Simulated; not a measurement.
# Band extrema and thermoelectric coefficients of Si7Ge (alloy, x = 0.125, one random ordering in a cell of 16 atoms, cell built by hand)

Aim: where do the bands of Si7Ge (alloy, x = 0.125, one random ordering in a cell of 16 atoms, cell built by hand) have their extrema, how heavy are electrons and holes, and what Seebeck coefficient follows?

Main program and level: unnamed code; DFT r2SCAN, scalar-relativistic, plane waves, PAW; PAW set soft_1.

The structure was built from a prototype and need not be the compound's stable phase.

**1. The starting structure**

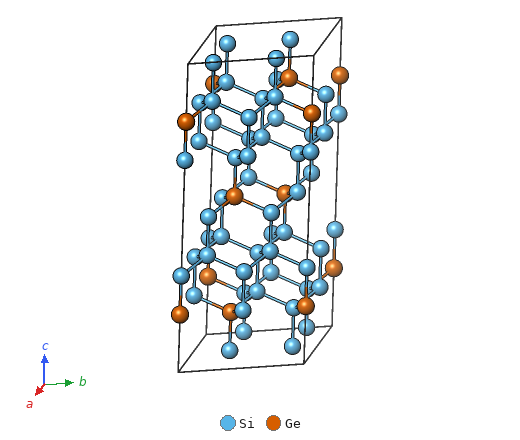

Start, viewed slightly off an axis; silicon blue, germanium orange. This picture shows the conventional cell, with its axes. Some periodic images of atoms are drawn too.

**2. A first look on a coarse mesh**

A cheap first run: it tells metal from semiconductor and sets the mesh and the occupations of what follows.

input.yaml reads:

```yaml
crystal:
  lattice:
    - [3.860361, 2.228781, 6.303943]
    - [-3.860361, 2.228781, 6.303943]
    - [0.0, -4.457561, 6.303943]
  atoms:
    - { symbol: Si, position: [0.6875, 0.6875, 0.1875] }
    - { symbol: Si, position: [0.6875, 0.6875, 0.6875] }
    - { symbol: Si, position: [0.1875, 0.6875, 0.6875] }
    - { symbol: Si, position: [0.1875, 0.6875, 0.1875] }
    - { symbol: Si, position: [0.6875, 0.1875, 0.6875] }
    - { symbol: Si, position: [0.6875, 0.1875, 0.1875] }
    - { symbol: Ge, position: [0.1875, 0.1875, 0.1875] }
    - { symbol: Si, position: [0.1875, 0.1875, 0.6875] }
    - { symbol: Ge, position: [0.8125, 0.8125, 0.8125] }
    - { symbol: Si, position: [0.8125, 0.8125, 0.3125] }
    - { symbol: Si, position: [0.3125, 0.8125, 0.3125] }
    - { symbol: Si, position: [0.3125, 0.8125, 0.8125] }
    - { symbol: Si, position: [0.8125, 0.3125, 0.3125] }
    - { symbol: Si, position: [0.8125, 0.3125, 0.8125] }
    - { symbol: Si, position: [0.3125, 0.3125, 0.8125] }
    - { symbol: Si, position: [0.3125, 0.3125, 0.3125] }
kpoints:
  mp_grid: { grid: [4, 4, 4] }
hamiltonian:
  xc: r2scan
  pseudopotentials: { kind: paw, paw: { folder: soft_1 } }
scf:
  occupations: { method: gaussian, width: 0.1 }
output:
  forces: true
  stress: true
  eigenvalues: true
```

The run is started by

```bash
dft run input.yaml --threads 4 --pin off --max-ram 10240MiB --backend cpu --events-out ev --progress --plain --runs-dir out
```

Numbers of over 12 decimals in the logs are rounded to 6 here.

The program printed:

```text
Engine: dft, x86_64-unknown-linux-gnu
Pseudopotentials: kind: paw
Pseudopotential: Si, paw, valence charge 4, recommended cutoff 500 eV (meta_gga), soft_1/Si.paw
Pseudopotential: Ge, paw, valence charge 14, recommended cutoff 500 eV (meta_gga), soft_1/Ge.paw
Functional definition: r2SCAN
  parameter k0 = 0.174
  parameter k1 = 0.065
  parameter a1 = 4.9479
  exchange = r2scan_x(k0 = k0, k1 = k1, a1 = a1)
  correlation = r2scan_c
Crystal: 16 atoms, lattice volume = 325.431 Å³
Basis set: ecut = 500 eV, 8363 PW (Γ), exchange–correlation on 240×240×240 points (64 copies of the dense FFT grid, shifted against one another)
Bands: 58, of which v1, the nominal top of the filled ones, is band 42 counted from 1 (41 counted from 0)
Symmetry: 12 space group operations
Space group: R-3m (ITA 166), of the structure as read, at distance tolerance 6.9e-5 Å
k-points: 13 of 64
Non-local potential: Si, projectors of the file, l = 0: 2, l = 1: 2, l = 2: 1
Non-local potential: Ge, projectors of the file, l = 0: 2, l = 1: 2, l = 2: 3, l = 3: 1
PAW form: soft (Blöchl's): semilocal exchange-correlation on the pseudo side does not see the compensation charge
PAW frozen core: Si, regenerated for the run's functional (the file was generated under x = pbe(κ = 0.804, μ = 0.219515), c = pbe(β = 0.066725))
PAW frozen core: Ge, regenerated for the run's functional (the file was generated under x = pbe(κ = 0.804, μ = 0.219515), c = pbe(β = 0.066725))
PAW one-centre angular grid: Si, 302 points (default); XC on 160 Gauss nodes
PAW one-centre angular grid: Ge, 590 points (default); XC on 160 Gauss nodes
Initial density: superposition of atomic densities (chi_scale 0.1, normalization cell, long waves kept (reshape's long-wave potential 0.02 eV rms))
Initial wavefunctions: pseudopotential atomic-orbital guess
Functional: x = r2scan, c = r2scan; τ floored in thin density (d = 2e-4 eV/Å³)
SCF iter   1: F=—  HF=-17552.395441 eV  |F-HF|=—  |Δ(HF+E_count)|=         —  Δρ=4.51e-2  dr2=5.72e0  dr2_τ=9.73e-2  ethr=3.10e-3  ⟨swp⟩=9.9  Hψ=4100  notcnv=0
preconditioner: auto → Resta (q_TF=auto, 2.177 Å⁻¹)  ε∞=4.7  [insulator: Δε(μ)=0.914 eV  Ē_g=8.590 eV  σ=0.100 eV  W_gap=1.00  n_scr=58 (ndim 8)  ℏωp=16.5 eV  f_vac=0.000  D(μ)=0.00/eV (n_scr^D=0)  ε∞_Penn≈4.7]
SCF iter   2: F=—  HF=-17552.465365 eV  |F-HF|=—  |Δ(HF+E_count)|=   6.99e-2  Δρ=2.74e-2  dr2=2.16e0  dr2_τ=5.50e-3  ethr=3.10e-3  ⟨swp⟩=2.5  Hψ=978  notcnv=0  defer=114
SCF iter   3: F=—  HF=-17552.620189 eV  |F-HF|=—  |Δ(HF+E_count)|=   1.55e-1  Δρ=2.17e-3  dr2=2.32e-2  dr2_τ=1.78e-4  ethr=2.57e-3  ⟨swp⟩=3.6  Hψ=1118  notcnv=0  defer=49
automatic band count: iteration 3 solves 53 bands in place of 58: the levels show a gap, and the empty bands left out lie too high to hold charge; the band table lists the bands solved (type scf.n_extra_bands for more)
SCF iter   4: F=—  HF=-17552.625897 eV  |F-HF|=—  |Δ(HF+E_count)|=   5.71e-3  Δρ=6.87e-4  dr2=1.24e-3  dr2_τ=2.38e-5  ethr=2.76e-5  ⟨swp⟩=2.4  Hψ=1067  notcnv=0  defer=49
SCF iter   5: F=—  HF=-17552.626897 eV  |F-HF|=—  |Δ(HF+E_count)|=   1.00e-3  Δρ=1.78e-4  dr2=9.41e-5  dr2_τ=1.46e-6  ethr=1.48e-6  ⟨swp⟩=2.0  Hψ=1186  notcnv=0  defer=49
SCF iter   6: F=—  HF=-17552.626826 eV  |F-HF|=—  |Δ(HF+E_count)|=   7.06e-5  Δρ=6.61e-5  dr2=1.14e-5  dr2_τ=1.21e-7  ethr=1.12e-7  ⟨swp⟩=2.0  Hψ=1235  notcnv=0  defer=49
SCF iter   7: F=—  HF=-17552.626831 eV  |F-HF|=—  |Δ(HF+E_count)|=   4.60e-6  Δρ=1.20e-5  dr2=3.64e-7  dr2_τ=5.95e-9  ethr=1.36e-8  ⟨swp⟩=2.0  Hψ=1186  notcnv=0  defer=49
SCF iter   8: F=-17552.626831 eV  HF=-17552.626831 eV  |F-HF|=1.78e-8  |Δ(HF+E_count)|=   1.57e-7  Δρ=2.30e-6  dr2=2.16e-8  dr2_τ=3.08e-10  ethr=1.19e-10  ⟨swp⟩=14.8  Hψ=3649  notcnv=0
SCF 1 converged in 8 iterations: F = -17552.626831 eV  dr2 = 2.16e-8
  greatest PAW one-centre occupation: 0.998 electrons in one spin orbital (limit 2), on the Ge atom at site 8 (counted from 0), in its partial waves of l = 2
SCF converged after 8 iterations
Free energy (F): -17552.626831 eV
Harris-Foulkes:  -17552.626831 eV  (|F-HF|=1.78e-8)
Internal energy: -17552.626831 eV  (E = F + TS)
E sigma→0 (E₀):  -17552.626831 eV
Fermi energy:    6.849445 eV
--- Per-component energies (eV) ---
  E_band       = -297.180135
  E_kinetic    = 755.520764
  E_local      = -6046.720102  (includes V_loc(G=0)·N_el)
  E_nonlocal   = 747.048415
  E_hartree    = 2845.108807
  E_xc         = -869.518801
  E_vxc        = -847.628408  (∫ρ·V_xc dr)
  E_paw        = -11310.892748  (= ΣΔE_a)
  E_vpaw       = -630.291860  (= ΣTr[D̂ρ^β])
  E_aug_tail   = 0.000181  (compensation charges beyond the density's cutoff)
  E_vtau       = 34.666391  (kinetic-family band-sum trace: ∫τ·v_τ [+ j·A + Jᵃ·Aᵃ] dr)
  E_ewald      = -3669.931762
  E_core_change = -3.241584  (= ΣΔE_core)
  E_smearing   = -0.000000  (= −TS)
  E_closure    = 0.000000  (closes the sum)
  Σ components = -17552.626831   (vs F -17552.626831, Δ=0.00e0)
--- Forces (eV/Å), atoms counted from 1 ---
  atom   1  Si    -0.00000000    -0.40963309     0.12548698
  atom   2  Si    -0.00000000    -0.00000001    -0.41567459
  atom   3  Si     0.35475267     0.20481655     0.12548696
  atom   4  Si     0.01564591    -0.00903317     0.01268909
  atom   5  Si    -0.35475267     0.20481655     0.12548696
  atom   6  Si    -0.01564591    -0.00903317     0.01268909
  atom   7  Ge     0.00000000    -0.00000000    -0.00041896
  atom   8  Si     0.00000000     0.01806634     0.01268909
  atom   9  Ge    -0.00000000     0.00000000     0.00041896
  atom  10  Si    -0.00000000    -0.01806634    -0.01268909
  atom  11  Si     0.35475267    -0.20481655    -0.12548696
  atom  12  Si     0.01564591     0.00903317    -0.01268909
  atom  13  Si    -0.35475267    -0.20481655    -0.12548696
  atom  14  Si    -0.01564591     0.00903317    -0.01268909
  atom  15  Si    -0.00000000     0.40963309    -0.12548698
  atom  16  Si     0.00000000     0.00000001     0.41567459
  max |Σ_I F_I| component: 2.13e-16 eV/Å
--- Stress (GPa, compression-positive) ---
        0.477583       0.000000       0.000000
        0.000000       0.477583      -0.000000
       -0.000000      -0.000000       0.477267
  P = ⅓ Tr σ = 0.4775 GPa (4.775 kbar)
--- Band table (eV; the first three rows and the last of 13) ---
  k-point 0: bands = [... 38 lower, 5.1921, 6.4574, 6.4577, 6.4577, 7.2487, 7.2665, 7.4284, 7.4284, ... 7 higher]
  k-point 1: bands = [... 38 lower, 5.2731, 5.2739, 6.1451, 6.1461, 7.5105, 7.5564, 7.6150, 8.2459, ... 7 higher]
  k-point 2: bands = [... 38 lower, 5.6115, 5.6115, 5.6525, 5.6530, 8.0884, 8.1168, 8.2373, 8.2463, ... 7 higher]
  k-point 12: bands = [... 38 lower, 5.5982, 5.5982, 5.6650, 5.6650, 8.0715, 8.1353, 8.1435, 8.1435, ... 7 higher]
```

Elapsed: 34 s, on 4 threads of Intel Xeon at 2.50GHz (Skylake/Cascade Lake), shared host; peak memory 1.7 GiB.

Numbers from this step:

```
free energy                         : -17552.6268 eV
pressure                            : 0.4775 GPa
energy per atom                     : -1097.0392 eV
volume per atom                     : 20.34 Å³/atom
VBM k                               : 0, 0, 0
CBM k                               : 0, 0, 0
gap on the ground-state mesh        : 0.7910 eV
direct gap on the ground-state mesh : 0.7910 eV
```

Force by atom:

| atom | x (eV/Å) | y (eV/Å) | z (eV/Å) | size |
| --- | --- | --- | --- | --- |
| Si1 | 0.000 | -0.410 | 0.125 | 0.428 |
| Si2 | 0.000 | 0.000 | -0.416 | 0.416 |
| Si3 | 0.355 | 0.205 | 0.125 | 0.428 |
| Si4 | 0.016 | -0.009 | 0.013 | 0.022 |
| Si5 | -0.355 | 0.205 | 0.125 | 0.428 |
| Si6 | -0.016 | -0.009 | 0.013 | 0.022 |
| Ge7 | 0.000 | 0.000 | 0.000 | 0.000 |
| Si8 | 0.000 | 0.018 | 0.013 | 0.022 |
| Ge9 | 0.000 | 0.000 | 0.000 | 0.000 |
| Si10 | 0.000 | -0.018 | -0.013 | 0.022 |
| Si11 | 0.355 | -0.205 | -0.125 | 0.428 |
| Si12 | 0.016 | 0.009 | -0.013 | 0.022 |
| Si13 | -0.355 | -0.205 | -0.125 | 0.428 |
| Si14 | -0.016 | 0.009 | -0.013 | 0.022 |
| Si15 | 0.000 | 0.410 | -0.125 | 0.428 |
| Si16 | 0.000 | 0.000 | 0.416 | 0.416 |

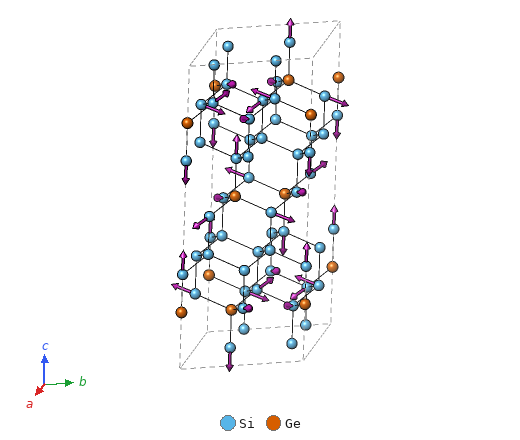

Force as arrows, the longest 0.428 eV/Å. Some periodic images of atoms are drawn too.

The cell starts near rest (0.5 GPa), and the mesh shows a gap of 0.79 eV.

(Continued in part 2 of 4.)

[Launcher and loader lines and one remark on files are left out of these logs.]

[Logs are printed without paths, hosts, clocks, repeated set-up lines and the standing remarks that a program may print on its own settings, such as how far it seeks lower states.]

[Hosts, paths, dates, database ids (printed as entryN), source tags and the programs' standing remarks are cut or masked in the printed files.]
